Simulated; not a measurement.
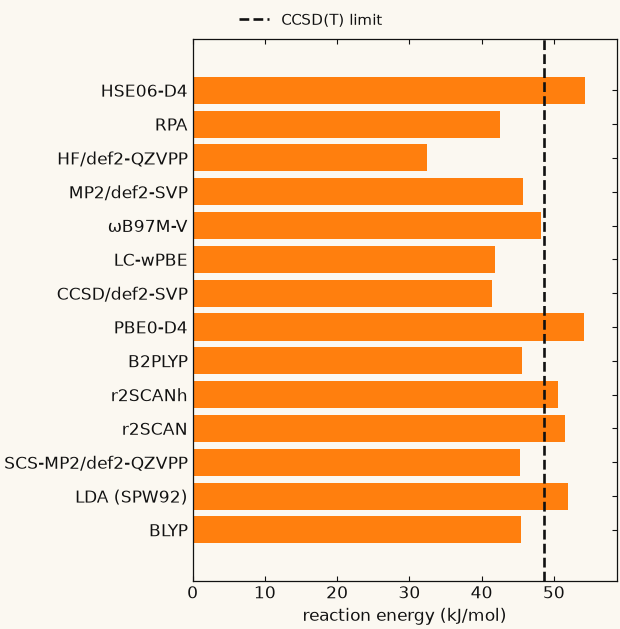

Electronic reaction energy of GeH₄S₂O ([OH][GeH2][S]S) + NH₃ (N) → GeNH₅O ([NH2][GeH2][OH]) + H₂S₂ (SS) (SMILES in brackets) at several levels (functionals in def2-TZVPP unless a basis is named), isolated molecules at PBE0-D4 triple-zeta geometries, minima by their frequencies, no zero-point or thermal terms. The line is frozen-core CCSD(T) at the basis limit (MP2 extrapolated from triple and quadruple zeta, plus CCSD(T) less MP2 in a smaller set). RPA and B2PLYP hold a correlation term that converges slowly with the basis, so part of the distance to the limit is basis error. No dispersion term is added to LC-wPBE, B2PLYP, r2SCANh, r2SCAN and BLYP. The distance of MP2/def2-SVP, CCSD/def2-SVP and SCS-MP2/def2-QZVPP to the limit includes basis error.

**What range do the values span, the line included?**

From 32.4 kJ/mol (HF/def2-QZVPP) to 54.3 kJ/mol (HSE06-D4).

**Give the values.**

| level | kJ/mol | less CCSD(T) limit |
| --- | --- | --- |
| HSE06-D4 | 54.3 | 5.8 |
| RPA | 42.5 | −6.0 |
| HF/def2-QZVPP | 32.4 | −16.1 |
| MP2/def2-SVP | 45.7 | −2.8 |
| ωB97M-V | 48.3 | −0.3 |
| LC-wPBE | 41.9 | −6.7 |
| CCSD/def2-SVP | 41.5 | −7.1 |
| PBE0-D4 | 54.2 | 5.6 |
| B2PLYP | 45.6 | −3.0 |
| r2SCANh | 50.6 | 2.1 |
| r2SCAN | 51.5 | 2.9 |
| SCS-MP2/def2-QZVPP | 45.3 | −3.2 |
| LDA (SPW92) | 51.9 | 3.3 |
| BLYP | 45.4 | −3.2 |
| CCSD(T) limit | 48.6 | 0.0 |

Caveats: no scalar relativity up to krypton; outer-core shells are correlated without core-valence functions, which makes the correlated values less sure; one conformer of each flexible molecule.
